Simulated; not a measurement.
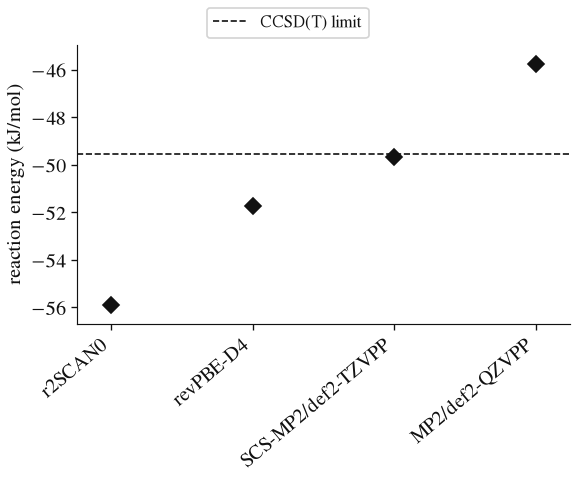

Electronic reaction energy of C₂H₃BBr₂ (BrB1CC1Br) + NH₃ (N) → C₂H₅BBrN (NB1CC1Br) + HBr (Br) (SMILES in brackets) at several levels (functionals in def2-TZVPP unless a basis is named), isolated molecules at PBE0-D4 triple-zeta geometries, minima by their frequencies, no zero-point or thermal terms. The line is frozen-core CCSD(T) at the basis limit (MP2 extrapolated from triple and quadruple zeta, plus CCSD(T) less MP2 in a smaller set). No dispersion term is added to r2SCAN0. The distance of SCS-MP2/def2-TZVPP and MP2/def2-QZVPP to the limit includes basis error.

> What do zero-point energy and temperature add?

Zero-point change −2.6 kJ/mol; at 298.15 K and 1 bar the CCSD(T) limit plus thermal terms gives an enthalpy of reaction of −53.7 and a free energy of −49.7 kJ/mol (harmonic PBE0-D4 modes, ideal gas).

> Which level comes closest to the line (CCSD(T) limit), and which misses most?

Closest SCS-MP2/def2-TZVPP (−49.7 kJ/mol), against −49.6 kJ/mol; farthest r2SCAN0 (−55.9 kJ/mol).

Caveats: no scalar relativity up to krypton; outer-core shells are correlated without core-valence functions, which makes the correlated values less sure.
